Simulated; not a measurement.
# Ga2GeSe2: one candidate of a structure search, part 2 of 3

The task: take a trial cell of Ga2GeSe2 to zero force and stress.

DFT PBE, scalar-relativistic, plane waves, PAW.

### Step 3. Rough relaxation on the coarse mesh

Contents of input.yaml:

```yaml
crystal:
  lattice:
    - [4.08154172, 0.0, 0.0]
    - [0.0, 4.08154172, 0.0]
    - [0.0, 0.0, 7.3085836]
  atoms:
    - { symbol: Ga, position: [0.0, 0.5, 0.0] }
    - { symbol: Ga, position: [0.5, 0.0, 0.0] }
    - { symbol: Ge, position: [0.5, 0.5, 0.0] }
    - { symbol: Se, position: [0.5, 0.5, 0.26721695] }
    - { symbol: Se, position: [0.5, 0.5, 0.73278305] }
basis:
  ecutwfc: 420
kpoints:
  mp_grid: { grid: [4, 4, 4] }
hamiltonian:
  xc: pbe
scf:
  occupations: { method: gaussian, width: 0.1 }
  lower_state_search: "off"
output:
  forces: true
  stress: true
  eigenvalues: true
relax:
  adjacent_minimum: "off"
  f_tol: 0.04
  max_steps: 70
  cell: { stress_tol: 0.4 }
```

Started as:

```
$ dft run input.yaml --threads 1 --pin off --max-ram 2048MiB --backend cpu --events-out ev --progress --plain --runs-dir out
```

The log of the run:

```text
Warning: RAYON_NUM_THREADS=1 ignored (pool sized by the plan → 1); use --threads N
Engine: dft, aarch64-unknown-linux-gnu
[... 5 set-up lines as earlier in the session ...]
  parameter kappa = 0.804
  parameter beta = 0.06672455060314922
  exchange = pbe_x(kappa = kappa, mu = beta*pi^2/3)
  correlation = pbe_c(beta = beta)
Crystal: 5 atoms, lattice volume = 121.754 Å³
Basis set: ecut = 420 eV, 2393 PW (Γ), exchange–correlation on 60×60×100 points (8 copies of the dense FFT grid, shifted against one another)
Bands: 44, of which v1, the nominal top of the filled ones, is band 36 counted from 1 (35 counted from 0)
Symmetry: 16 space group operations
Space group: P4/mmm (ITA 123), of the structure as read, at distance tolerance 5.0e-5 Å
k-points: 18 of 64
Non-local potential: Ga, projectors of the file, l = 0: 2, l = 1: 2, l = 2: 3, l = 3: 1
Non-local potential: Ge, projectors of the file, l = 0: 2, l = 1: 2, l = 2: 3, l = 3: 1
Non-local potential: Se, projectors of the file, l = 0: 2, l = 1: 2, l = 2: 3, l = 3: 1
PAW form: soft (Blöchl's): semilocal exchange-correlation on the pseudo side does not see the compensation charge
PAW one-centre angular grid: Ga, 590 points (default); XC on 64 Gauss nodes
PAW one-centre angular grid: Ge, 590 points (default); XC on 64 Gauss nodes
PAW one-centre angular grid: Se, 590 points (default); XC on 64 Gauss nodes
Initial density: superposition of atomic densities (neutral atoms: chi_scale 0, normalization atom), corrected by the library's trained network
Initial wavefunctions: pseudopotential atomic-orbital guess
Functional: x = pbe(κ = 0.804, μ = 0.2195149727645171), c = pbe(β = 0.06672455060314922)
SCF iter   1: F=—  HF=-22786.312813 eV  |F-HF|=—  |Δ(HF+E_count)|=         —  Δρ=6.04e-3  dr2=1.13e-1  ethr=1.77e-3  ⟨swp⟩=7.8  Hψ=3227  notcnv=0
preconditioner: auto → LDOS  [metal: Δε(μ)=0.075 eV  Ē_g=18.239 eV  σ=0.100 eV  W_gap=0.40  n_scr=36 (ndim 8)  ℏωp=24.3 eV  f_vac=0.252  D(μ)=3.12/eV (n_scr^D=16)  β→1.0]
SCF iter   2: F=—  HF=-22786.284814 eV  |F-HF|=—  |Δ(HF+E_count)|=   2.80e-2  Δρ=3.49e-3  dr2=7.70e-3  ethr=1.57e-4  ⟨swp⟩=2.0  Hψ=1400  notcnv=0  defer=46
SCF iter   3: F=—  HF=-22786.286402 eV  |F-HF|=—  |Δ(HF+E_count)|=   1.59e-3  Δρ=1.99e-3  dr2=7.13e-3  ethr=1.07e-5  ⟨swp⟩=2.0  Hψ=1205  notcnv=0  defer=46
SCF iter   4: F=—  HF=-22786.282965 eV  |F-HF|=—  |Δ(HF+E_count)|=   3.44e-3  Δρ=5.92e-4  dr2=5.53e-4  ethr=9.91e-6  ⟨swp⟩=2.0  Hψ=1123  notcnv=0  defer=46
SCF iter   5: F=—  HF=-22786.282821 eV  |F-HF|=—  |Δ(HF+E_count)|=   1.44e-4  Δρ=1.39e-4  dr2=2.53e-5  ethr=7.68e-7  ⟨swp⟩=2.0  Hψ=1126  notcnv=0  defer=46
SCF iter   6: F=—  HF=-22786.282833 eV  |F-HF|=—  |Δ(HF+E_count)|=   1.17e-5  Δρ=4.31e-5  dr2=6.96e-6  ethr=3.51e-8  ⟨swp⟩=2.0  Hψ=1397  notcnv=0  defer=46
SCF iter   7: F=—  HF=-22786.282832 eV  |F-HF|=—  |Δ(HF+E_count)|=   8.71e-7  Δρ=2.16e-5  dr2=1.19e-6  ethr=9.67e-9  ⟨swp⟩=2.0  Hψ=1213  notcnv=0  defer=46
SCF iter   8: F=—  HF=-22786.282832 eV  |F-HF|=—  |Δ(HF+E_count)|=   1.20e-7  Δρ=1.13e-5  dr2=7.56e-8  ethr=1.39e-10  ⟨swp⟩=9.9  Hψ=4181  notcnv=0
SCF iter   9: F=-22786.282832 eV  HF=-22786.282832 eV  |F-HF|=7.79e-9  |Δ(HF+E_count)|=   5.35e-8  Δρ=3.11e-6  dr2=1.36e-8  ethr=1.05e-10  ⟨swp⟩=4.4  Hψ=2699  notcnv=0
SCF 1 converged in 9 iterations: F = -22786.282832 eV  dr2 = 1.36e-8
relax step   1: F+E_penalty+E_count = -22786.28283162 eV  Δ(F+E_penalty+E_count) = +0.000e0 eV  max|allowed force component| = 1.332e1 eV/Å  Δτ_max = 0.0000 Å  P = +52.164 GPa  Ω = 121.754 Å³  (9 SCF iters, dr2 threshold 1.00e-7 eV, accepted)
Crystal: 5 atoms, lattice volume = 133.716 Å³
Basis set: ecut = 420 eV, 2589 PW (Γ), exchange–correlation on 60×60×100 points (8 copies of the dense FFT grid, shifted against one another)
Initial density: handed on by an earlier stage of this run
Initial wavefunctions: those handed on with the density
iter 1 solved again at ethr=1.41e-3 eV; its pass at ethr=3.10e-3 eV (dr2=1.02e0 eV) is discarded
SCF iter   1: F=—  HF=-22792.347261 eV  |F-HF|=—  |Δ(HF+E_count)|=         —  Δρ=1.54e-2  dr2=1.01e0  ethr=1.41e-3  ⟨swp⟩=1.1  Hψ=4144  notcnv=0
preconditioner: auto → LDOS  [metal: Δε(μ)=0.103 eV  Ē_g=17.373 eV  σ=0.100 eV  W_gap=0.46  n_scr=36 (ndim 8)  ℏωp=23.2 eV  f_vac=0.254  D(μ)=4.85/eV (n_scr^D=38)  β→1.0]
SCF iter   2: F=—  HF=-22792.226162 eV  |F-HF|=—  |Δ(HF+E_count)|=   1.21e-1  Δρ=7.06e-3  dr2=7.63e-2  ethr=1.40e-3  ⟨swp⟩=3.0  Hψ=1141  notcnv=0
SCF iter   3: F=—  HF=-22792.211424 eV  |F-HF|=—  |Δ(HF+E_count)|=   1.47e-2  Δρ=3.01e-3  dr2=3.71e-2  ethr=1.06e-4  ⟨swp⟩=2.0  Hψ=1529  notcnv=0  defer=42
SCF iter   4: F=—  HF=-22792.204945 eV  |F-HF|=—  |Δ(HF+E_count)|=   6.48e-3  Δρ=2.09e-3  dr2=1.10e-2  ethr=5.15e-5  ⟨swp⟩=2.0  Hψ=1433  notcnv=0  defer=42
SCF iter   5: F=—  HF=-22792.202676 eV  |F-HF|=—  |Δ(HF+E_count)|=   2.27e-3  Δρ=9.34e-4  dr2=2.12e-3  ethr=1.53e-5  ⟨swp⟩=2.6  Hψ=1378  notcnv=0  defer=42
SCF iter   6: F=—  HF=-22792.202348 eV  |F-HF|=—  |Δ(HF+E_count)|=   3.28e-4  Δρ=3.07e-4  dr2=1.66e-4  ethr=2.94e-6  ⟨swp⟩=2.0  Hψ=1212  notcnv=0  defer=42
SCF iter   7: F=—  HF=-22792.202326 eV  |F-HF|=—  |Δ(HF+E_count)|=   2.19e-5  Δρ=1.22e-4  dr2=2.06e-5  ethr=2.30e-7  ⟨swp⟩=2.0  Hψ=1403  notcnv=0  defer=42
SCF iter   8: F=—  HF=-22792.202317 eV  |F-HF|=—  |Δ(HF+E_count)|=   9.07e-6  Δρ=4.53e-5  dr2=1.81e-6  ethr=2.85e-8  ⟨swp⟩=2.0  Hψ=1400  notcnv=0  defer=42
SCF iter   9: F=—  HF=-22792.202318 eV  |F-HF|=—  |Δ(HF+E_count)|=   1.29e-6  Δρ=2.06e-5  dr2=5.88e-7  ethr=6.94e-10  ⟨swp⟩=10.7  Hψ=4082  notcnv=0
SCF iter  10: F=-22792.202318 eV  HF=-22792.202318 eV  |F-HF|=1.73e-8  |Δ(HF+E_count)|=   1.30e-7  Δρ=6.17e-6  dr2=1.23e-7  ethr=6.94e-10  ⟨swp⟩=6.0  Hψ=3414  notcnv=0
SCF 2 converged in 10 iterations: F = -22792.202318 eV  dr2 = 1.23e-7
relax step   2: F+E_penalty+E_count = -22792.20231778 eV  Δ(F+E_penalty+E_count) = -5.919e0 eV  max|allowed force component| = 4.253e0 eV/Å  Δτ_max = 0.1950 Å  P = +24.858 GPa  Ω = 133.716 Å³  energy of the carried Pulay correction = -3.391e-3 eV  (10 SCF iters, dr2 threshold 5.00e-7 eV, accepted)
Crystal: 5 atoms, lattice volume = 148.656 Å³
Basis set: ecut = 420 eV, 2961 PW (Γ), exchange–correlation on 60×60×100 points (8 copies of the dense FFT grid, shifted against one another)
iter 1 solved again at ethr=1.34e-3 eV; its pass at ethr=3.10e-3 eV (dr2=9.63e-1 eV) is discarded
SCF iter   1: F=—  HF=-22794.746653 eV  |F-HF|=—  |Δ(HF+E_count)|=         —  Δρ=1.09e-2  dr2=9.63e-1  ethr=1.34e-3  ⟨swp⟩=1.4  Hψ=4381  notcnv=0
preconditioner: auto → LDOS  [metal: Δε(μ)=0.024 eV  Ē_g=16.808 eV  σ=0.100 eV  W_gap=0.13  n_scr=36 (ndim 8)  ℏωp=22.0 eV  f_vac=0.267  D(μ)=4.74/eV (n_scr^D=36)  β→1.0]
SCF iter   2: F=—  HF=-22794.615846 eV  |F-HF|=—  |Δ(HF+E_count)|=   1.31e-1  Δρ=6.27e-3  dr2=1.01e-1  ethr=1.34e-3  ⟨swp⟩=2.9  Hψ=1037  notcnv=0
SCF iter   3: F=—  HF=-22794.592126 eV  |F-HF|=—  |Δ(HF+E_count)|=   2.37e-2  Δρ=2.95e-3  dr2=4.34e-2  ethr=1.40e-4  ⟨swp⟩=2.0  Hψ=1199  notcnv=0  defer=41
SCF iter   4: F=—  HF=-22794.587354 eV  |F-HF|=—  |Δ(HF+E_count)|=   4.77e-3  Δρ=1.84e-3  dr2=1.15e-2  ethr=6.03e-5  ⟨swp⟩=2.0  Hψ=1484  notcnv=0  defer=41
SCF iter   5: F=—  HF=-22794.585508 eV  |F-HF|=—  |Δ(HF+E_count)|=   1.85e-3  Δρ=8.43e-4  dr2=1.43e-3  ethr=1.60e-5  ⟨swp⟩=2.0  Hψ=1287  notcnv=0  defer=41
SCF iter   6: F=—  HF=-22794.585243 eV  |F-HF|=—  |Δ(HF+E_count)|=   2.64e-4  Δρ=4.02e-4  dr2=7.20e-4  ethr=1.99e-6  ⟨swp⟩=2.0  Hψ=1401  notcnv=0  defer=41
SCF iter   7: F=—  HF=-22794.585145 eV  |F-HF|=—  |Δ(HF+E_count)|=   9.82e-5  Δρ=1.36e-4  dr2=9.43e-5  ethr=1.00e-6  ⟨swp⟩=2.0  Hψ=1017  notcnv=0  defer=41
SCF iter   8: F=—  HF=-22794.585092 eV  |F-HF|=—  |Δ(HF+E_count)|=   5.34e-5  Δρ=2.58e-5  dr2=9.60e-7  ethr=1.31e-7  ⟨swp⟩=2.0  Hψ=866  notcnv=0  defer=41
SCF iter   9: F=-22794.585093 eV  HF=-22794.585093 eV  |F-HF|=3.25e-8  |Δ(HF+E_count)|=   9.06e-7  Δρ=1.11e-5  dr2=1.56e-7  ethr=6.94e-10  ⟨swp⟩=11.1  Hψ=4402  notcnv=0
SCF 3 converged in 9 iterations: F = -22794.585093 eV  dr2 = 1.56e-7
relax step   3: F+E_penalty+E_count = -22794.58509256 eV  Δ(F+E_penalty+E_count) = -2.383e0 eV  max|allowed force component| = 2.004e0 eV/Å  Δτ_max = 0.0868 Å  P = +12.463 GPa  Ω = 148.656 Å³  energy of the carried Pulay correction = -7.207e-3 eV  (9 SCF iters, dr2 threshold 5.00e-7 eV, accepted)
[... from here on, the SCF cycles and remarks between the steps are left out ...]
relax step   4: F+E_penalty+E_count = -22795.80275341 eV  Δ(F+E_penalty+E_count) = -1.218e0 eV  max|allowed force component| = 8.125e-1 eV/Å  Δτ_max = 0.0986 Å  P = +5.613 GPa  Ω = 161.634 Å³  energy of the carried Pulay correction = -1.020e-2 eV  (8 SCF iters, dr2 threshold 5.00e-7 eV, accepted)
relax step   5: F+E_penalty+E_count = -22796.28777222 eV  Δ(F+E_penalty+E_count) = -4.850e-1 eV  max|allowed force component| = 4.457e-1 eV/Å  Δτ_max = 0.0248 Å  P = +1.917 GPa  Ω = 174.196 Å³  energy of the carried Pulay correction = -1.285e-2 eV  (8 SCF iters, dr2 threshold 5.00e-7 eV, accepted)
relax step   6: F+E_penalty+E_count = -22796.34003662 eV  Δ(F+E_penalty+E_count) = -5.226e-2 eV  max|allowed force component| = 1.558e-1 eV/Å  Δτ_max = 0.0277 Å  P = -1.445 GPa  Ω = 185.757 Å³  energy of the carried Pulay correction = -1.511e-2 eV  (8 SCF iters, dr2 threshold 5.00e-7 eV, accepted)
relax step   7: F+E_penalty+E_count = -22796.37232206 eV  Δ(F+E_penalty+E_count) = -3.229e-2 eV  max|allowed force component| = 4.114e-2 eV/Å  Δτ_max = 0.0289 Å  P = +0.461 GPa  Ω = 178.783 Å³  energy of the carried Pulay correction = -1.377e-2 eV  (8 SCF iters, dr2 threshold 5.00e-7 eV, accepted)
relax step   8: F+E_penalty+E_count = -22796.37555259 eV  Δ(F+E_penalty+E_count) = -3.231e-3 eV  max|allowed force component| = 9.158e-2 eV/Å  Δτ_max = 0.0163 Å  P = +0.090 GPa  Ω = 180.062 Å³  energy of the carried Pulay correction = -1.402e-2 eV  (6 SCF iters, dr2 threshold 5.00e-7 eV, accepted)
relax step   9: F+E_penalty+E_count = -22796.37659732 eV  Δ(F+E_penalty+E_count) = -1.045e-3 eV  max|allowed force component| = 5.830e-4 eV/Å  Δτ_max = 0.0096 Å  P = +0.004 GPa  Ω = 180.222 Å³  energy of the carried Pulay correction = -1.405e-2 eV  (5 SCF iters, dr2 threshold 5.00e-7 eV, accepted)
relax step  10: F+E_penalty+E_count = -22796.65392238 eV  Δ(F+E_penalty+E_count) = -2.773e-1 eV  max|allowed force component| = 1.063e-3 eV/Å  Δτ_max = 0.0000 Å  P = +2.423 GPa  Ω = 180.222 Å³  stress off target by 3.30e0 GPa  SCF on the basis re-selected at this cell (its energy is not comparable with the rows above)  (9 SCF iters)
relax step  11: F+E_penalty+E_count = -22796.80438425 eV  Δ(F+E_penalty+E_count) = -1.505e-1 eV  max|allowed force component| = 1.482e-2 eV/Å  Δτ_max = 0.0059 Å  P = +1.469 GPa  Ω = 189.209 Å³  energy of the carried Pulay correction = -1.051e-3 eV  (7 SCF iters, dr2 threshold 5.00e-7 eV, accepted)
relax step  12: F+E_penalty+E_count = -22796.90767720 eV  Δ(F+E_penalty+E_count) = -1.033e-1 eV  max|allowed force component| = 2.830e-2 eV/Å  Δτ_max = 0.0143 Å  P = +0.359 GPa  Ω = 203.994 Å³  energy of the carried Pulay correction = -3.839e-3 eV  (7 SCF iters, dr2 threshold 5.00e-7 eV, accepted)
relax step  13: F+E_penalty+E_count = -22796.91348689 eV  Δ(F+E_penalty+E_count) = -5.810e-3 eV  max|allowed force component| = 9.647e-3 eV/Å  Δτ_max = 0.0004 Å  P = +0.047 GPa  Ω = 208.478 Å³  energy of the carried Pulay correction = -4.785e-3 eV  (6 SCF iters, dr2 threshold 4.45e-7 eV, accepted)
iter 1 solved again at ethr=7.31e-7 eV; its pass at ethr=3.10e-3 eV (dr2=5.26e-4 eV) is discarded
SCF iter   1: F=—  HF=-22796.831027 eV  |F-HF|=—  |Δ(HF+E_count)|=         —  Δρ=1.63e-3  dr2=3.96e-4  ethr=7.31e-7  ⟨swp⟩=2.1  Hψ=4389  notcnv=0
preconditioner: auto → LDOS  [metal: Δε(μ)=0.054 eV  Ē_g=12.722 eV  σ=0.100 eV  W_gap=0.30  n_scr=36 (ndim 8)  ℏωp=16.7 eV  f_vac=0.344  D(μ)=5.35/eV (n_scr^D=36)  β→1.0]
SCF iter   2: F=—  HF=-22796.917082 eV  |F-HF|=—  |Δ(HF+E_count)|=   8.61e-2  Δρ=1.58e-4  dr2=1.77e-4  ethr=5.50e-7  ⟨swp⟩=3.2  Hψ=1494  notcnv=0
SCF iter   3: F=—  HF=-22796.916320 eV  |F-HF|=—  |Δ(HF+E_count)|=   7.61e-4  Δρ=1.20e-4  dr2=3.88e-5  ethr=2.46e-7  ⟨swp⟩=2.9  Hψ=1371  notcnv=0
SCF iter   4: F=—  HF=-22796.917108 eV  |F-HF|=—  |Δ(HF+E_count)|=   7.87e-4  Δρ=6.80e-5  dr2=1.29e-5  ethr=5.39e-8  ⟨swp⟩=2.3  Hψ=1197  notcnv=0
SCF iter   5: F=—  HF=-22796.917158 eV  |F-HF|=—  |Δ(HF+E_count)|=   5.05e-5  Δρ=1.78e-5  dr2=4.63e-7  ethr=1.79e-8  ⟨swp⟩=2.0  Hψ=1176  notcnv=0
SCF iter   6: F=—  HF=-22796.917164 eV  |F-HF|=—  |Δ(HF+E_count)|=   5.71e-6  Δρ=7.93e-6  dr2=1.05e-7  ethr=6.43e-10  ⟨swp⟩=2.0  Hψ=1266  notcnv=0
SCF iter   7: F=—  HF=-22796.917166 eV  |F-HF|=—  |Δ(HF+E_count)|=   2.25e-6  Δρ=3.03e-6  dr2=3.61e-8  ethr=1.47e-10  ⟨swp⟩=2.0  Hψ=1266  notcnv=0
SCF iter   8: F=—  HF=-22796.917166 eV  |F-HF|=—  |Δ(HF+E_count)|=   7.68e-8  Δρ=1.36e-6  dr2=7.63e-9  ethr=5.01e-11  ⟨swp⟩=2.0  Hψ=1262  notcnv=0
SCF iter   9: F=-22796.917166 eV  HF=-22796.917166 eV  |F-HF|=1.38e-10  |Δ(HF+E_count)|=   8.52e-9  Δρ=3.15e-7  dr2=5.56e-10  ethr=4.44e-12  ⟨swp⟩=8.0  Hψ=2666  notcnv=0
the search or the solves at the SCF's close seem to have found levels that the self-consistency loop had missed (the run counts 1). By its estimate they hold under 1e-12 electrons; where the run keeps them, the occupations were computed again with them
SCF 14 converged in 9 iterations: F = -22796.917166 eV  dr2 = 5.56e-10
relax step  14: F+E_penalty+E_count = -22796.91716612 eV  Δ(F+E_penalty+E_count) = -3.679e-3 eV  max|allowed force component| = 9.482e-3 eV/Å  Δτ_max = 0.0000 Å  P = +0.056 GPa  Ω = 208.478 Å³  stress off target by 1.07e-1 GPa  SCF on the basis re-selected at this cell (its energy is not comparable with the rows above)  (9 SCF iters)
basis re-selected at this cell: Δ(F+E_penalty+E_count) = -3.679e-3 eV, ΔP = +0.009 GPa vs the last step (what re-selecting the basis moved, of the pressure what is left beyond the Pulay correction that the steps carried, after the strain that the cell walked since its last selection, with what the two solves' SCF thresholds leave and, on support functions, any second-order correction that the steps lacked; it is no measure of the basis error at this ecutwfc). This SCF's stress stands 1.07e-1 GPa from its target on what of the cell is left free (relax.cell.stress_tol is 4.00e-1 GPa) and its largest allowed force component is 9.48e-3 eV/Å (relax.f_tol is 4.00e-2 eV/Å): within both
SCF converged after 9 iterations
Free energy (F): -22796.917166 eV
Harris-Foulkes:  -22796.917166 eV  (|F-HF|=1.38e-10)
Internal energy: -22796.890826 eV  (E = F + TS)
E sigma→0 (E₀):  -22796.903996 eV
Entropy (-TS):   -0.026340 eV (-5.268 meV/atom)
Fermi energy:    2.428360 eV
--- Per-component energies (eV) ---
  E_band       = -1445.165108
  E_kinetic    = 569.993091
  E_local      = -15871.529174  (includes V_loc(G=0)·N_el)
  E_nonlocal   = 67.977153
  E_hartree    = 7417.621644
  E_xc         = -418.808123
  E_vxc        = -371.037741  (∫ρ·V_xc dr)
  E_paw        = -9807.350562  (= ΣΔE_a)
  E_vpaw       = -675.812175  (= ΣTr[D̂ρ^β])
  E_aug_tail   = -0.001123  (compensation charges beyond the density's cutoff)
  E_ewald      = -4754.793731
  E_smearing   = -0.026340  (= −TS)
  E_closure    = -0.000000  (closes the sum)
  Σ components = -22796.917166   (vs F -22796.917166, Δ=0.00e0)
--- Forces (eV/Å), atoms counted from 1 ---
  atom   1  Ga     0.00000000     0.00000000     0.00000000
  atom   2  Ga     0.00000000     0.00000000     0.00000000
  atom   3  Ge     0.00000000     0.00000000     0.00000000
  atom   4  Se     0.00000000     0.00000000     0.00948234
  atom   5  Se    -0.00000000     0.00000000    -0.00948234
  max |Σ_I F_I| component: 5.48e-26 eV/Å
--- Stress (GPa, compression-positive) ---
        0.107264       0.000000       0.000000
        0.000000       0.107264       0.000000
        0.000000       0.000000      -0.046969
  P = ⅓ Tr σ = 0.0559 GPa (0.559 kbar)
--- Band table (eV; the first three rows and the last of 18) ---
  k-point 0: bands = ["-45.2691", "-45.2322", "-45.1875", "-45.1875", "-45.1772", "-45.1772", "-45.0061", "-45.0060", "-45.0052", "-45.0051", "-22.6679", "-22.6639", "-22.6433", "-22.6150", "-22.6150", "-12.8075", "-12.7311", "-12.7250", "-12.7250", "-12.7247", "-12.7023", "-12.7023", "-12.7005", "-12.6825", "-12.6468", "-11.1889", "-9.4920", "-7.2406", "-1.7957", "-1.7708", "-1.2797", "-1.2797", "0.3248", "1.3024", "1.4240", "1.4240", "1.5335", "1.5335", "4.0867", "5.0123", "5.3796", "5.3796", "6.6004", "8.3950"]
  k-point 1: bands = ["-45.2690", "-45.2323", "-45.1875", "-45.1875", "-45.1772", "-45.1772", "-45.0061", "-45.0060", "-45.0052", "-45.0051", "-22.6679", "-22.6639", "-22.6433", "-22.6150", "-22.6150", "-12.8054", "-12.7306", "-12.7250", "-12.7250", "-12.7247", "-12.7023", "-12.7023", "-12.7005", "-12.6825", "-12.6468", "-11.0931", "-9.8328", "-6.6813", "-2.2919", "-1.7943", "-1.1981", "-1.1981", "-0.7546", "0.6685", "0.6685", "2.3533", "2.3533", "3.1041", "4.1203", "4.9438", "5.3901", "5.3901", "7.1586", "8.4285"]
  k-point 2: bands = ["-45.2689", "-45.2324", "-45.1875", "-45.1875", "-45.1772", "-45.1772", "-45.0061", "-45.0060", "-45.0052", "-45.0051", "-22.6679", "-22.6639", "-22.6433", "-22.6150", "-22.6150", "-12.8034", "-12.7300", "-12.7250", "-12.7250", "-12.7247", "-12.7023", "-12.7023", "-12.7005", "-12.6825", "-12.6468", "-10.9516", "-10.1593", "-6.0532", "-3.0794", "-1.7929", "-1.0960", "-1.0960", "-0.9964", "0.3063", "0.3063", "2.7760", "2.7760", "3.5536", "4.8803", "5.4033", "5.4033", "5.5592", "7.1403", "8.4643"]
  k-point 17: bands = ["-45.2689", "-45.2324", "-45.1875", "-45.1875", "-45.1772", "-45.1772", "-45.0061", "-45.0060", "-45.0052", "-45.0051", "-22.6647", "-22.6628", "-22.6431", "-22.6149", "-22.6149", "-12.7482", "-12.7482", "-12.7295", "-12.7228", "-12.7183", "-12.7063", "-12.7063", "-12.6969", "-12.6713", "-12.6713", "-10.9125", "-10.0870", "-5.4660", "-3.8578", "-3.8578", "-2.9583", "-0.1722", "-0.1722", "1.5613", "1.9657", "1.9657", "4.6179", "4.8653", "4.8653", "5.6400", "5.6953", "5.6953", "6.7288", "7.5110"]
--- Relaxed structure (12 steps of the walk, 12 accepted, 2 SCFs on fresh bases) ---
  F+E_penalty+E_count = -22796.91716612 eV   max|allowed force component| = 9.482e-3 eV/Å   (the final SCF, on the basis selected at the relaxed cell)
  cell:  # Å, volume = 208.4782 Å³
    - [5.311789235319348, 1.5463534762939616e-33, 0.0]
    - [2.8151563286377246e-33, 5.311789235319348, 0.0]
    - [0.0, 0.0, 7.3888855966596685]
  atoms:
    - { symbol: Ga, position: [-9.528506178808638e-35, 0.49999999999999994, 3.7976682124329686e-19] }
    - { symbol: Ga, position: [0.49999999999999994, 1.968785310424586e-36, 3.7976682124329686e-19] }
    - { symbol: Ge, position: [0.49999999999999994, 0.49999999999999994, 3.7976682124329686e-19] }
    - { symbol: Se, position: [0.49999999999999994, 0.49999999999999994, 0.32667660392094] }
    - { symbol: Se, position: [0.49999999999999994, 0.49999999999999994, 0.6733233960790597] }
```

Wall time 2.4 min (1 thread of Arm Neoverse V1, shared host); peak memory 0.51 GiB.

Relaxation path:

```
step  E - E(step 1) (eV/cell)  largest force component (eV/Å)  pressure (GPa)  volume (Å³)
   1                   0.0000                         13.3211           52.16       121.75
   2                  -5.9195                          4.2534           24.86       133.72
   3                  -8.3023                          2.0038           12.46       148.66
   4                  -9.5199                          0.8125            5.61       161.63
   5                 -10.0049                          0.4457            1.92       174.20
   6                 -10.0572                          0.1558           -1.44       185.76
   7                 -10.0895                          0.0411            0.46       178.78
   8                 -10.0927                          0.0916            0.09       180.06
   9                 -10.0938                          0.0006            0.00       180.22
  10                 -10.3711                          0.0011            2.42       180.22
  11                 -10.5216                          0.0148            1.47       189.21
  12                 -10.6248                          0.0283            0.36       203.99
  13                 -10.6307                          0.0096            0.05       208.48
  14                 -10.6343                          0.0095            0.06       208.48
```

Step 1 is the start. Steps 10, 14 each repeat the geometry before them on a plane-wave basis chosen anew, so the energy can jump there without any move.

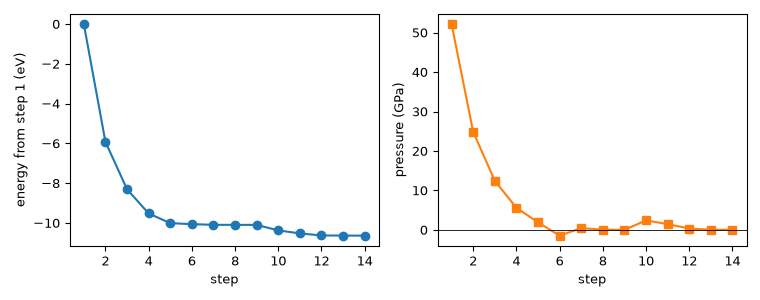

Energy and pressure along the relaxation.

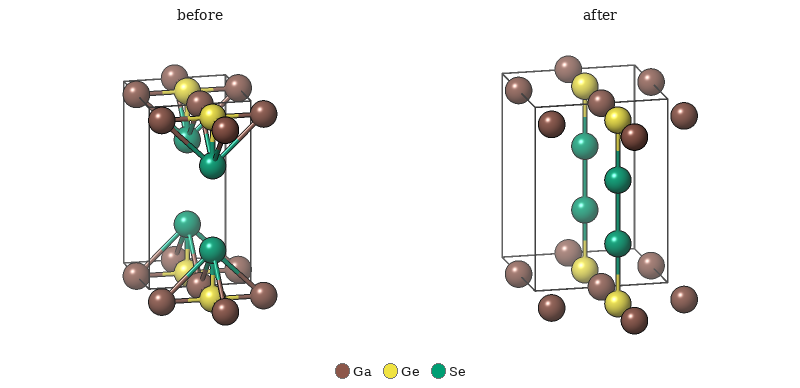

Before and after, at one scale.

|  | before | after | change |
| --- | --- | --- | --- |
| a (Å) | 4.082 | 5.312 | +30.1 % |
| b (Å) | 4.082 | 5.312 | +30.1 % |
| c (Å) | 7.309 | 7.389 | +1.1 % |
| volume (Å³/atom) | 24.35 | 41.70 | +71.2 % |
| shortest distance (Å) | 1.953 | 2.414 | +23.6 % |
| space group (0.01 Å) | P4/mmm | P4/mmm | same |

Forces and stress were held to the start's 16 operations: a distortion of lower symmetry was not tested.

[end of part 2 of 3]
